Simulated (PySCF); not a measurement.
# NH3: NMR shifts at several levels of theory, part 2 of 2

PySCF 2.14.0. Atoms count from 0. Earlier steps stand in the parts before.

## (8) Nuclear shieldings: BP86/MINI

Job settings and geometry (Å):

```
{"job": {"kind": "nmr", "xc": "BP86", "basis": "MINI", "pop": false}, "charge": 0, "multiplicity": 1}
N      0.005567     0.002694     0.269341
H      0.924501    -0.196064    -0.106804
H     -0.630350    -0.700539    -0.086466
H     -0.289484     0.898682    -0.098925
```

Level: GIAO BP86/MINI NMR shielding, non-relativistic, gas phase.

The program printed:

```text
coarse grid: 2928 points
cycle   1  E = -56.0401178362  dE =  8.167e-02  |g| = 3.884e-01  |ddm| = 2.169e+00
cycle   2  E = -56.0291949963  dE =  1.092e-02  |g| = 4.366e-01  |ddm| = 1.205e+00
cycle   3  E = -56.0902673385  dE = -6.107e-02  |g| = 4.728e-03  |ddm| = 6.493e-01
cycle   4  E = -56.0902847125  dE = -1.737e-05  |g| = 3.020e-04  |ddm| = 2.256e-02
cycle   5  E = -56.0902847457  dE = -3.321e-08  |g| = 1.249e-05  |ddm| = 5.646e-04
final grid: 27112 points
cycle   6  E = -56.0844678612  dE = -1.731e-07  |g| = 3.037e-03  |ddm| = 9.121e-03
cycle   7  E = -56.0844669214  dE =  9.398e-07  |g| = 3.458e-03  |ddm| = 9.524e-03
cycle   8  E = -56.0844707088  dE = -3.787e-06  |g| = 6.978e-06  |ddm| = 5.085e-03
cycle   9  E = -56.0844707088  dE = -2.832e-11  |g| = 6.363e-07  |ddm| = 2.364e-05
converged SCF energy = -56.0844707088

GIAO shielding tensors (ppm)
atom      isotropic    diamagn.    paramagn.     s11        s22        s33       span
  0 N      293.387     309.498     -16.111    250.002    315.055    315.103     65.101
  1 H       31.031      26.853       4.178     25.072     27.037     40.985     15.913
  2 H       31.029      26.848       4.181     25.071     27.035     40.980     15.908
  3 H       31.029      26.850       4.179     25.072     27.035     40.981     15.909
```

Wall time 0.16 s (1 thread of Intel Xeon at 2.30GHz, shared host).

Key values: δ N0 0.0, H1 -0.40 ppm (means over like atoms).

## (9) Nuclear shieldings: OPBE/MINI

Job settings and geometry (Å):

```
{"job": {"kind": "nmr", "xc": "OPBE", "basis": "MINI", "pop": false}, "charge": 0, "multiplicity": 1}
N      0.005567     0.002694     0.269341
H      0.924501    -0.196064    -0.106804
H     -0.630350    -0.700539    -0.086466
H     -0.289484     0.898682    -0.098925
```

With the program's defaults for keys left out, this is: GIAO OPBE/MINI NMR shielding, non-relativistic, gas phase.

The program printed:

```text
coarse grid: 2928 points
cycle   1  E = -56.0104312477  dE =  7.543e-02  |g| = 3.813e-01  |ddm| = 2.164e+00
cycle   2  E = -56.0006063823  dE =  9.825e-03  |g| = 4.256e-01  |ddm| = 1.172e+00
cycle   3  E = -56.0583603296  dE = -5.775e-02  |g| = 4.282e-03  |ddm| = 6.299e-01
cycle   4  E = -56.0583738982  dE = -1.357e-05  |g| = 3.506e-04  |ddm| = 1.984e-02
cycle   5  E = -56.0583739376  dE = -3.944e-08  |g| = 1.278e-05  |ddm| = 5.538e-04
final grid: 27112 points
cycle   6  E = -56.0576011140  dE = -4.222e-06  |g| = 6.468e-03  |ddm| = 2.142e-02
cycle   7  E = -56.0575978344  dE =  3.280e-06  |g| = 7.217e-03  |ddm| = 2.005e-02
cycle   8  E = -56.0576143659  dE = -1.653e-05  |g| = 5.808e-06  |ddm| = 1.059e-02
cycle   9  E = -56.0576143659  dE = -1.576e-11  |g| = 9.953e-07  |ddm| = 1.901e-05
converged SCF energy = -56.0576143659

GIAO shielding tensors (ppm)
atom      isotropic    diamagn.    paramagn.     s11        s22        s33       span
  0 N      294.362     308.977     -14.615    250.044    316.497    316.545     66.502
  1 H       31.092      26.848       4.244     25.167     27.059     41.049     15.882
  2 H       31.089      26.842       4.247     25.167     27.057     41.044     15.877
  3 H       31.090      26.845       4.245     25.167     27.057     41.045     15.878
```

Wall time 0.16 s (1 thread of Intel Xeon at 2.30GHz, shared host).

This run: δ N0 0.0, H1 -0.44 ppm (means over like atoms).

## (10) Nuclear shieldings: KT2/MINI

Job settings and geometry (Å):

```
{"job": {"kind": "nmr", "xc": "KT2", "basis": "MINI", "pop": false}, "charge": 0, "multiplicity": 1}
N      0.005567     0.002694     0.269341
H      0.924501    -0.196064    -0.106804
H     -0.630350    -0.700539    -0.086466
H     -0.289484     0.898682    -0.098925
```

Level: GIAO KT2/MINI NMR shielding, non-relativistic, gas phase.

The program printed:

```text
coarse grid: 2928 points
cycle   1  E = -56.8749463531  dE =  8.282e-02  |g| = 3.871e-01  |ddm| = 2.151e+00
cycle   2  E = -56.8694961653  dE =  5.450e-03  |g| = 4.148e-01  |ddm| = 1.201e+00
cycle   3  E = -56.9259211341  dE = -5.642e-02  |g| = 3.680e-03  |ddm| = 6.359e-01
cycle   4  E = -56.9259311896  dE = -1.006e-05  |g| = 2.778e-04  |ddm| = 1.668e-02
cycle   5  E = -56.9259312145  dE = -2.488e-08  |g| = 1.002e-05  |ddm| = 4.182e-04
final grid: 27112 points
cycle   6  E = -56.9197855844  dE = -4.508e-06  |g| = 3.421e-03  |ddm| = 1.411e-02
cycle   7  E = -56.9197849668  dE =  6.175e-07  |g| = 3.683e-03  |ddm| = 1.078e-02
cycle   8  E = -56.9197893903  dE = -4.423e-06  |g| = 7.040e-06  |ddm| = 5.585e-03
cycle   9  E = -56.9197893903  dE = -2.757e-11  |g| = 8.251e-07  |ddm| = 2.331e-05
converged SCF energy = -56.9197893903

GIAO shielding tensors (ppm)
atom      isotropic    diamagn.    paramagn.     s11        s22        s33       span
  0 N      293.218     309.300     -16.082    252.694    313.458    313.503     60.809
  1 H       30.913      26.665       4.248     24.923     26.952     40.864     15.941
  2 H       30.911      26.659       4.252     24.923     26.950     40.859     15.936
  3 H       30.911      26.662       4.249     24.923     26.951     40.860     15.937
```

It took 0.22 s on 1 thread of Intel Xeon at 2.30GHz, shared host.

This run: δ N0 0.0, H1 -0.43 ppm (means over like atoms).

## (11) Shielding tensors: KT3/MINI

Job settings and geometry (Å):

```
{"job": {"kind": "nmr", "xc": "KT3", "basis": "MINI", "pop": false}, "charge": 0, "multiplicity": 1}
N      0.005567     0.002694     0.269341
H      0.924501    -0.196064    -0.106804
H     -0.630350    -0.700539    -0.086466
H     -0.289484     0.898682    -0.098925
```

With the program's defaults for keys left out, this is: GIAO KT3/MINI NMR shielding, non-relativistic, gas phase.

The program printed:

```text
coarse grid: 2928 points
cycle   1  E = -56.8232069375  dE =  8.189e-02  |g| = 3.878e-01  |ddm| = 2.150e+00
cycle   2  E = -56.8171928503  dE =  6.014e-03  |g| = 4.172e-01  |ddm| = 1.205e+00
cycle   3  E = -56.8743094130  dE = -5.712e-02  |g| = 3.670e-03  |ddm| = 6.397e-01
cycle   4  E = -56.8743191762  dE = -9.763e-06  |g| = 3.085e-04  |ddm| = 1.664e-02
final grid: 27112 points
cycle   5  E = -56.8701341641  dE = -5.875e-06  |g| = 4.625e-03  |ddm| = 1.813e-02
cycle   6  E = -56.8701330392  dE =  1.125e-06  |g| = 4.980e-03  |ddm| = 1.455e-02
cycle   7  E = -56.8701411301  dE = -8.091e-06  |g| = 5.634e-06  |ddm| = 7.548e-03
cycle   8  E = -56.8701411301  dE = -1.675e-11  |g| = 7.994e-07  |ddm| = 1.887e-05
converged SCF energy = -56.8701411301

GIAO shielding tensors (ppm)
atom      isotropic    diamagn.    paramagn.     s11        s22        s33       span
  0 N      289.457     309.116     -19.659    248.993    309.667    309.712     60.719
  1 H       30.953      26.667       4.286     25.030     27.093     40.736     15.706
  2 H       30.951      26.661       4.290     25.029     27.091     40.731     15.702
  3 H       30.951      26.664       4.287     25.030     27.092     40.732     15.703
```

Wall time 0.24 s (1 thread of Intel Xeon at 2.30GHz, shared host).

In short: δ N0 0.0, H1 -0.38 ppm (means over like atoms).

## (12) Nuclear shieldings: B97-D/MINI

Job settings and geometry (Å):

```
{"job": {"kind": "nmr", "xc": "B97-D", "basis": "MINI", "pop": false}, "charge": 0, "multiplicity": 1}
N      0.005567     0.002694     0.269341
H      0.924501    -0.196064    -0.106804
H     -0.630350    -0.700539    -0.086466
H     -0.289484     0.898682    -0.098925
```

With the program's defaults for keys left out, this is: GIAO B97-D/MINI NMR shielding, non-relativistic, gas phase.

The program printed:

```text
coarse grid: 2928 points
cycle   1  E = -55.9972077008  dE =  8.008e-02  |g| = 3.856e-01  |ddm| = 2.166e+00
cycle   2  E = -55.9886288191  dE =  8.579e-03  |g| = 4.266e-01  |ddm| = 1.196e+00
cycle   3  E = -56.0471291047  dE = -5.850e-02  |g| = 4.317e-03  |ddm| = 6.374e-01
cycle   4  E = -56.0471438854  dE = -1.478e-05  |g| = 3.357e-04  |ddm| = 2.086e-02
cycle   5  E = -56.0471439252  dE = -3.985e-08  |g| = 1.140e-05  |ddm| = 6.054e-04
final grid: 27112 points
cycle   6  E = -56.0482171044  dE =  1.024e-07  |g| = 1.892e-03  |ddm| = 5.698e-03
cycle   7  E = -56.0482168399  dE =  2.645e-07  |g| = 2.100e-03  |ddm| = 5.977e-03
cycle   8  E = -56.0482182567  dE = -1.417e-06  |g| = 6.401e-06  |ddm| = 3.128e-03
cycle   9  E = -56.0482182568  dE = -2.628e-11  |g| = 5.391e-07  |ddm| = 2.370e-05
converged SCF energy = -56.0482182568

GIAO shielding tensors (ppm)
atom      isotropic    diamagn.    paramagn.     s11        s22        s33       span
  0 N      290.496     309.444     -18.948    247.868    311.786    311.834     63.965
  1 H       31.012      26.806       4.207     25.085     27.099     40.853     15.768
  2 H       31.010      26.800       4.210     25.085     27.097     40.848     15.763
  3 H       31.010      26.803       4.208     25.085     27.097     40.849     15.764
```

Wall time 0.23 s (1 thread of Intel Xeon at 2.30GHz, shared host).

This run: δ N0 0.0, H1 -0.27 ppm (means over like atoms).

## (13) Shielding tensors: B3LYP/MINI

Job settings and geometry (Å):

```
{"job": {"kind": "nmr", "xc": "B3LYP", "basis": "MINI", "pop": false}, "charge": 0, "multiplicity": 1}
N      0.005567     0.002694     0.269341
H      0.924501    -0.196064    -0.106804
H     -0.630350    -0.700539    -0.086466
H     -0.289484     0.898682    -0.098925
```

Level: GIAO B3LYP/MINI NMR shielding, non-relativistic, gas phase.

The program printed:

```text
coarse grid: 2928 points
cycle   1  E = -56.0496152855  dE =  6.529e-02  |g| = 3.493e-01  |ddm| = 2.177e+00
cycle   2  E = -56.0620940059  dE = -1.248e-02  |g| = 3.003e-01  |ddm| = 9.588e-01
cycle   3  E = -56.0909426043  dE = -2.885e-02  |g| = 1.384e-03  |ddm| = 4.432e-01
cycle   4  E = -56.0909429394  dE = -3.350e-07  |g| = 7.076e-05  |ddm| = 2.340e-03
final grid: 27112 points
cycle   5  E = -56.0861537267  dE = -2.783e-07  |g| = 1.232e-03  |ddm| = 4.136e-03
cycle   6  E = -56.0861538527  dE = -1.260e-07  |g| = 1.071e-03  |ddm| = 3.422e-03
cycle   7  E = -56.0861542183  dE = -3.655e-07  |g| = 4.736e-06  |ddm| = 1.566e-03
cycle   8  E = -56.0861542183  dE = -1.258e-11  |g| = 2.584e-07  |ddm| = 1.852e-05
converged SCF energy = -56.0861542183

GIAO shielding tensors (ppm)
atom      isotropic    diamagn.    paramagn.     s11        s22        s33       span
  0 N      296.428     309.716     -13.288    253.740    317.748    317.796     64.056
  1 H       30.979      26.848       4.130     24.949     26.914     41.073     16.123
  2 H       30.976      26.843       4.133     24.949     26.912     41.067     16.119
  3 H       30.977      26.845       4.131     24.949     26.912     41.069     16.119
```

Run time: 0.21 s. Hardware: 1 thread of Intel Xeon at 2.30GHz, shared host.

This run: δ N0 0.0, H1 -0.24 ppm (means over like atoms).

## (14) Comparing the runs: NMR shifts

Isotropic shieldings (ppm), means over like atoms, with basis size and wall time:

```csv
run,H1,N0,functions,time
X3LYP/pcseg-1,32.01,269.7,29,0.39 s
PW91/pcseg-1,32.06,269.4,29,0.43 s
HF/MINI,31.11,318.2,8,0.07 s
LDA/MINI,30.88,301.5,8,0.16 s
PBE/MINI,31.05,293.9,8,0.22 s
BLYP/MINI,31.02,289.6,8,0.21 s
BP86/MINI,31.03,293.4,8,0.16 s
OPBE/MINI,31.09,294.4,8,0.16 s
KT2/MINI,30.91,293.2,8,0.22 s
KT3/MINI,30.95,289.5,8,0.24 s
B97-D/MINI,31.01,290.5,8,0.23 s
B3LYP/MINI,30.98,296.4,8,0.21 s
```

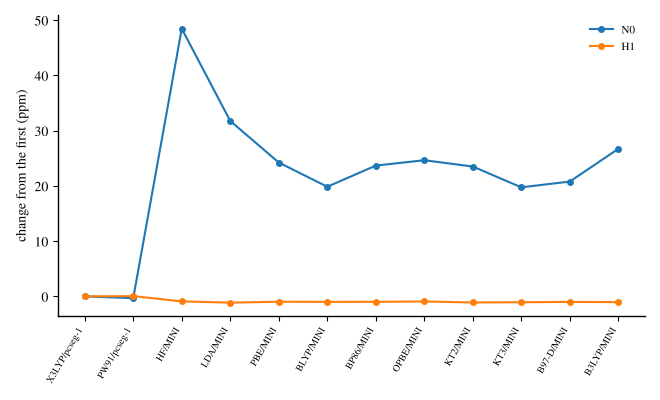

How the tabulated atoms move from run to run.

## (15) Results

This closing draws on all 2 parts.

| quantity | value |
| --- | --- |
| 1H shifts against TMS (X3LYP/pcseg-1, means over atoms taken as alike) | -0.07 ppm |
| shieldings of N (X3LYP/pcseg-1) | N0 269.7 ppm |
| range of the shielding of N0 | 269.4 to 318.2 ppm |
| property runs in this session | 12, of which 0 failed and 10 gave unsound results |

Single values in the summary come from the first run of each kind that ended normally (X3LYP/pcseg-1), which need not be the best level. At X3LYP/pcseg-1: Shielding is most anisotropic at N0 (span 54 ppm, paramagnetic term -42 ppm). In ppm, N0 moves most: its shielding spreads over 48.8 ppm, from 269.4 (PW91/pcseg-1) to 318.2 (HF/MINI). A minimal basis is unusable for shieldings, so that end is no result.
